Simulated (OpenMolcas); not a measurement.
# One shape, several levels: BOF (fluoro(oxo)borane)

Aim: a comparison of 6 runs (HF/STO-3G, BP86/cc-pVDZ, PBE0/6-31G**, PBE0/def2-SVP, B3LYP/6-31G*, CPF/STO-3G) of BOF (fluoro(oxo)borane). 

Program for the calculation: OpenMolcas 26.06.

10 further runs of the same task are left out: 1 that didn't finish, 9 set aside as unsound or not needed.

### Step 1. The system as given

The species is BOF (3 atoms), meant as a singlet with charge 0. SMILES: `O=BF`. Geometry: relaxed at PBE0-D4/def2-TZVP.

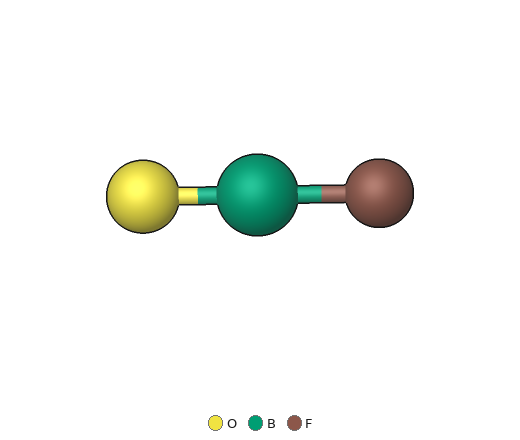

The structure, seen from a chosen angle (oxygen yellow, boron teal, fluorine brown).

### Step 2. Energy and forces at HF/STO-3G (run 1)

mol.input reads:

```
&GATEWAY
 BasLib=$CurrDir
 Coord
 3
 angstrom
 O        0.983100      -0.565100       0.479900
 B        0.020300      -0.011600       0.009900
 F       -1.003400       0.576800      -0.489800
 Basis=STO-3G
 Group=NoSym

&SEWARD

&SCF
 Thresholds=1e-10 1e-07 1e-07 1e-05
 PrOrbitals=1 2

&ALASKA
```

The basis set STO-3G is read from a file made from the Basis Set Exchange's data (not shown).

Launch:

```
$ export MOLCAS_MEM=1860
$ pymolcas mol.input > mol.log
```

The program printed:

```text
--- Start Module: gateway ---
[...]
--- Stop Module: gateway /rc=_RC_ALL_IS_WELL_ ---
[...]
      Basis functions           15
[...]
--- Start Module: scf ---
[...]
       Convergence after  13 Iterations
[...]
::    Total SCF energy                               -196.3278402710
[...]
      Total spin, S                                     0.0000000000
[...]
      Total electronic charge=   22.000000
      Total            charge=   -0.000000
[...]
      Dipole Moment (debye):
      Origin of the operator (angstrom)=   -0.0677    0.0390   -0.0331
                   X= -1.2162E+00               Y=  6.9925E-01               Z= -5.9371E-01           Total=  1.5233E+00
      Quadrupole Moment (debye*angstrom):
[...]
--- Stop Module: scf /rc=_RC_ALL_IS_WELL_ ---
--- Start Module: alaska ---
[...]
 *              Molecular gradients               *
 **************************************************
  Irreducible representation: a
 ------------------------------------------------------------------------------------------
                              X                       Y                       Z
 ------------------------------------------------------------------------------------------
  O1                3.03215378768602E-02   -1.74350835667161E-02    1.48027061277469E-02
  B2               -4.15548730111879E-02    2.38952004317883E-02   -2.02869497770652E-02
  F3                1.12333351343388E-02   -6.46011686506487E-03    5.48424364932565E-03
 ------------------------------------------------------------------------------------------
--- Stop Module: alaska /rc=_RC_ALL_IS_WELL_ ---
[...]
```

It took 1.5 s on 1 thread of Arm Neoverse V2, shared host; peak memory 0.37 GiB.

### Step 3. Energy and forces at BP86/cc-pVDZ (run 2)

test.input reads:

```
* BFO Kohn-Sham DFT

&gateway
 baslib = $CurrDir
 coord
 3
 angstrom
 O        0.983100      -0.565100       0.479900
 B        0.020300      -0.011600       0.009900
 F       -1.003400       0.576800      -0.489800
 basis = cc-pVDZ
 group = NoSym

&seward
 gridinput
 Grid=UltraFine
 End of Grid

&scf
 ksdft = 2
 1.0 GGA_X_B88
 1.0 GGA_C_P86
 thresholds = 1e-10 1e-07 1e-07 1e-05
 prorbitals = 0

&alaska
```

The basis set cc-pVDZ is read from a file made from the Basis Set Exchange's data (not shown).

Launch:

```
$ export MOLCAS_MEM=1860
$ pymolcas test.input > test.log
```

The program printed:

```text
--- Start Module: gateway ---
[...]
--- Stop Module: gateway /rc=_RC_ALL_IS_WELL_ ---
[...]
      Basis functions           42
[...]
--- Start Module: scf ---
[...]
       Convergence after  15 Iterations
[...]
::    Total KS-DFT energy                            -200.0032678076
[...]
      Total spin, S                                     0.0000000000
[...]
      Total electronic charge=   22.000000
      Total            charge=   -0.000000
[...]
      Dipole Moment (debye):
      Origin of the operator (angstrom)=   -0.0677    0.0390   -0.0331
                   X= -1.4895E+00               Y=  8.5640E-01               Z= -7.2716E-01           Total=  1.8657E+00
      Quadrupole Moment (debye*angstrom):
[...]
--- Stop Module: scf /rc=_RC_ALL_IS_WELL_ ---
[...]
--- Start Module: alaska ---
[...]
 *              Molecular gradients               *
 **************************************************
  Irreducible representation: a
 ------------------------------------------------------------------------------------------
                              X                       Y                       Z
 ------------------------------------------------------------------------------------------
  O1               -2.31424695460234E-02    1.33003687699640E-02   -1.12961951209147E-02
  B2                4.25312799917199E-03   -2.43952020944516E-03    2.07475518380273E-03
  F3                1.88893415468545E-02   -1.08608485605330E-02    9.22143993711533E-03
 ------------------------------------------------------------------------------------------
--- Stop Module: alaska /rc=_RC_ALL_IS_WELL_ ---
[...]
```

It took 6 s on 1 thread of Arm Neoverse V2, shared host; peak memory 0.38 GiB.

Runs 3 to 4 aren't shown in full; the table further down has their settings and results.

### Step 4. Energy and forces at B3LYP/6-31G(d) (Cartesian functions) (run 5)

job.input reads:

```
* BFO Kohn-Sham DFT

&gateway
  baslib = $CurrDir
  coord
  3
  angstrom
  O        0.983100      -0.565100       0.479900
  B        0.020300      -0.011600       0.009900
  F       -1.003400       0.576800      -0.489800
  basis = 6-31Gs
  group = NoSym

&seward
  gridinput
  Grid=UltraFine
  End of Grid

&scf
  ksdft = B3LYP
  thresholds = 1e-10 1e-07 1e-07 1e-05
  prorbitals = 1 2

&alaska
```

The basis set 6-31G* is read from a file made from the Basis Set Exchange's data (not shown).

Launch:

```
$ export MOLCAS_MEM=1860
$ pymolcas job.input > job.log
```

The program printed:

```text
--- Start Module: gateway ---
[...]
--- Stop Module: gateway /rc=_RC_ALL_IS_WELL_ ---
[...]
      Basis functions           45
[...]
--- Start Module: scf ---
[...]
       Convergence after  13 Iterations
[...]
::    Total KS-DFT energy                            -199.9995313537
[...]
      Total spin, S                                     0.0000000000
[...]
      Total electronic charge=   22.000000
      Total            charge=   -0.000000
[...]
      Dipole Moment (debye):
      Origin of the operator (angstrom)=   -0.0677    0.0390   -0.0331
                   X= -1.6359E+00               Y=  9.4056E-01               Z= -7.9861E-01           Total=  2.0491E+00
      Quadrupole Moment (debye*angstrom):
[...]
--- Stop Module: scf /rc=_RC_ALL_IS_WELL_ ---
[...]
--- Start Module: alaska ---
[...]
 *              Molecular gradients               *
 **************************************************
  Irreducible representation: a
 ------------------------------------------------------------------------------------------
                              X                       Y                       Z
 ------------------------------------------------------------------------------------------
  O1               -7.05030221551972E-03    4.04919785433311E-03   -3.44064673749589E-03
  B2                1.52831638307038E-03   -8.71594592479985E-04    7.44227814887477E-04
  F3                5.52198583245911E-03   -3.17760326185912E-03    2.69641892262129E-03
 ------------------------------------------------------------------------------------------
--- Stop Module: alaska /rc=_RC_ALL_IS_WELL_ ---
[...]
```

It took 6 s on 1 thread of Arm Neoverse V2, shared host; peak memory 0.38 GiB.

### Step 5. The energy at CPF/STO-3G (run 6)

mol.inp reads:

```
* BFO CPF

&GATEWAY
  Coord
  3
  angstrom
  O        0.983100      -0.565100       0.479900
  B        0.020300      -0.011600       0.009900
  F       -1.003400       0.576800      -0.489800
  Basis=STO-3G
  Group=NoSym

&SEWARD

&SCF
  Iterations=67
  Core
  PrOrbitals=1 1

&MOTRA
  Frozen=3

&GUGA
  Electrons=16
  Spin=1
  Inactive=8
  Active=0
  CIAll=1

&CPF
  CPF
```

Launch:

```
$ export MOLCAS_MEM=1860
$ pymolcas mol.inp > mol.log
```

The program printed:

```text
--- Start Module: gateway ---
[...]
--- Stop Module: gateway /rc=_RC_ALL_IS_WELL_ ---
[...]
      Basis functions           15
[...]
       Convergence after  14 Iterations
[...]
::    Total SCF energy                               -196.3278402710
[...]
      Total spin, S                                     0.0000000000
[...]
      *** WARNING: Default frozen orbitals is overwritten by user input.
      *** Default values:   3
[...]
--- Start Module: guga ---
[...]
--- Stop Module: guga /rc=_RC_ALL_IS_WELL_ ---
--- Start Module: cpf ---
[...]
      Active orbitals                            0       0
[...]
      Spin quantum number                      0.0
[...]
     FINAL CPF ENERGY         -196.47586016
     FINAL CORRELATION ENERGY   -0.14801989  REFERENCE ENERGY    -196.32784027
[...]
      Total electronic charge=   22.000000
      Total            charge=    0.000000
[...]
      Dipole Moment (debye):
      Origin of the operator (angstrom)=   -0.0677    0.0390   -0.0331
                   X= -7.3505E-01               Y=  4.2260E-01               Z= -3.5883E-01           Total=  9.2067E-01
      Quadrupole Moment (debye*angstrom):
[...]
--- Stop Module: cpf /rc=_RC_ALL_IS_WELL_ ---
[...]
```

It took 1.5 s on 1 thread of Arm Neoverse V2, shared host; peak memory 0.37 GiB.

### Step 6. The series

| run | level | integration grid | Cartesian functions | energy (Eh) | dipole moment (D) of the reference | HOMO energy (eV) | LUMO energy (eV) | wall time |
| --- | --- | --- | --- | --- | --- | --- | --- | --- |
| 1 | HF/STO-3G | – | no | -196.327840 | 1.52 | -10.65 | 10.60 | 1.5 s |
| 2 | BP86/cc-pVDZ | UltraFine | no | -200.003268 | 1.87 | -8.46 | -0.49 | 6 s |
| 3 | PBE0/6-31G** (spherical functions) | UltraFine | no | -199.784083 | 2.06 | -9.90 | 0.99 | 5.4 s |
| 4 | PBE0/def2-SVP | UltraFine | no | -199.638299 | 1.98 | -10.11 | 0.16 | 5.1 s |
| 5 | B3LYP/6-31G* (Cartesian functions) | UltraFine | yes | -199.999531 | 2.05 | -9.57 | 0.62 | 6 s |
| 6 | CPF/STO-3G | – | no | -196.475860 | 1.52 | -10.65 | 10.60 | 1.5 s |

### Step 7. Summary of results

```
                                          quantity          value
                               run 6: total energy  -196.47586 Eh
         run 6: dipole moment (mean-field density)         1.52 D
        run 6: HOMO energy (Hartree–Fock orbitals)      -10.65 eV
        run 6: LUMO energy (Hartree–Fock orbitals)       10.60 eV
      run 6: HOMO–LUMO gap (Hartree–Fock orbitals)       21.25 eV
run 6: correlation energy (3 core orbitals frozen)     -148.0 mEh
```

In words: Over runs 1, 2, 3, 4, 5 the dipole moment (its size) runs from 1.52 D (HF/STO-3G) to 2.06 D (PBE0/6-31G**). The two ends differ in method and basis. Over runs 1, 2, 3, 4, 5 the HOMO–LUMO gap runs from 7.97 eV (BP86/cc-pVDZ) to 21.25 eV (HF/STO-3G). Totals of different functionals can't be ranked against each other. In runs 1, 6 the basis is minimal, so the values are rough. All runs together took 26 s, the longest 6 s.
